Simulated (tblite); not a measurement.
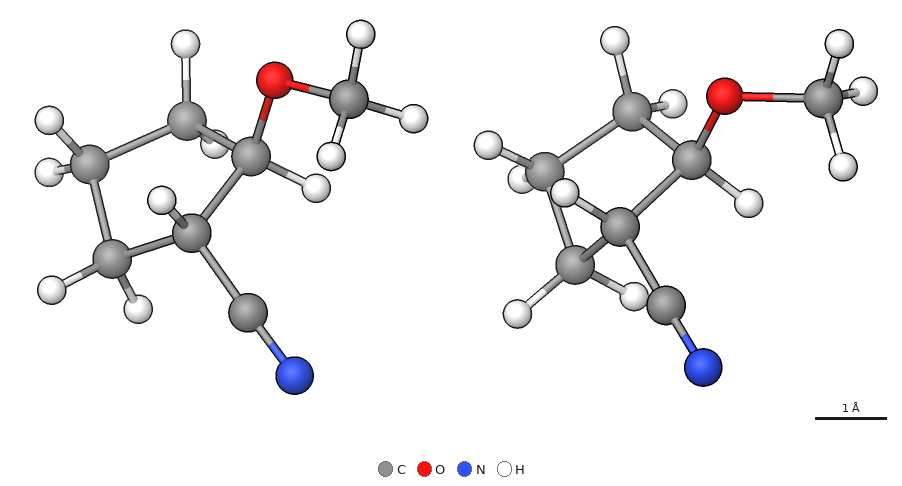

Two geometries of C7H11NO, drawn at one scale. One is the start of a relaxation, the other its converged end. Style: ball-and-stick. Shown at a tilt.

These are results of tblite, GFN2-xTB geometry optimisation, gas phase, not measurements. 

### Which one is relaxed?

The left one is the relaxed one. Over 148 geometry steps the energy falls by 0.539 eV. The atom that moves furthest after the best rigid fit is an H atom (1.05 Å). By element the largest moves are H 1.05 Å, N 0.91 Å, C 0.65 Å, O 0.41 Å. Near-neighbour distances that change, for instance: C–C 1.515 → 1.560 Å, C–O 1.368 → 1.406 Å, C–H 1.128 → 1.092 Å, C–C 1.465 → 1.435 Å. Bond angles that change, for instance: C–C–H 114.8° → 107.7°, C–C–C 99.0° → 104.9°, H–C–H 114.2° → 108.5°. Groups turn about C–O by about 45°, C–C by about 30°, C–C by about 25°.

The GFN2-xTB geometry optimisation behind this (20 atoms in its input) needed 0.78 s (wall time) on one thread of Intel Xeon 6975P-C, with a peak memory of 0.18 GiB. The host was shared with other jobs.
